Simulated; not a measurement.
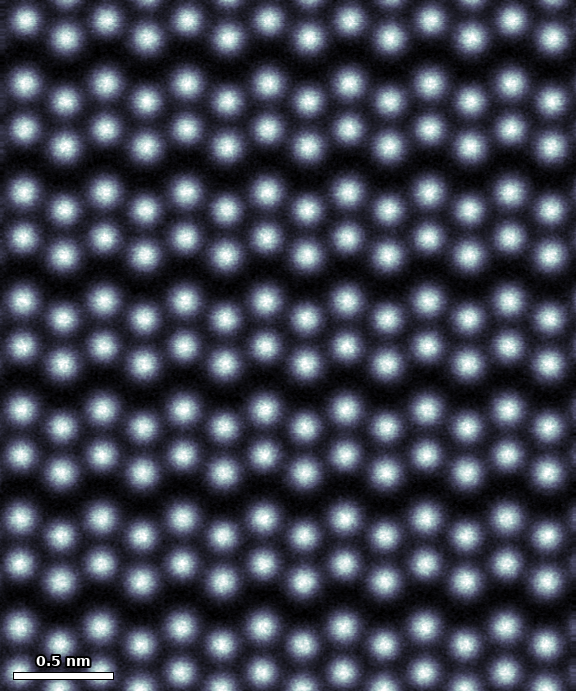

iDPC-like image of NdPt (Cmcm, No. 63). Simulated as the projected potential of neutral atoms (B = 0.3 Å²) blurred by a 0.97 Å probe, the thin-sample limit of integrated differential phase contrast. Shot noise and a slight drift were added. Structure used: the input geometry of an electronic-structure calculation (not necessarily at equilibrium).

```yaml
crystal:
  lattice:
    - [4.17874, 0.00000, 0.00000]
    - [0.00000, 11.04248, 0.00000]
    - [0.00000, 0.00000, 4.11757]
  atoms:
    - { symbol: Nd, position: [0.00000, 0.14525, 0.75000] }
    - { symbol: Nd, position: [0.50000, 0.35475, 0.25000] }
    - { symbol: Pt, position: [0.00000, 0.43600, 0.75000] }
    - { symbol: Pt, position: [0.50000, 0.06400, 0.25000] }
    - { symbol: Nd, position: [0.50000, 0.64525, 0.75000] }
    - { symbol: Nd, position: [0.00000, 0.85475, 0.25000] }
    - { symbol: Pt, position: [0.50000, 0.93600, 0.75000] }
    - { symbol: Pt, position: [0.00000, 0.56400, 0.25000] }
```

Q: Which beam direction gives this image, [110], [100], [011] or [102]? (Directions equivalent by symmetry count as one.)

A: [100]. The projected cells are 3.91 × 4.12 Å, 90° for [110]; 4.12 × 5.52 Å, 90° for [100]; 2.84 × 2.84 Å, 95° for [011]; 1.86 × 5.52 Å, 90° for [102], and the image repeats as the [100] one does.

Cost: the PBEsol cell relaxation behind this (4 atoms in its input) was stopped at its time limit after 5.2 min of wall time on 4 threads (processor not recorded). The program was a development build.
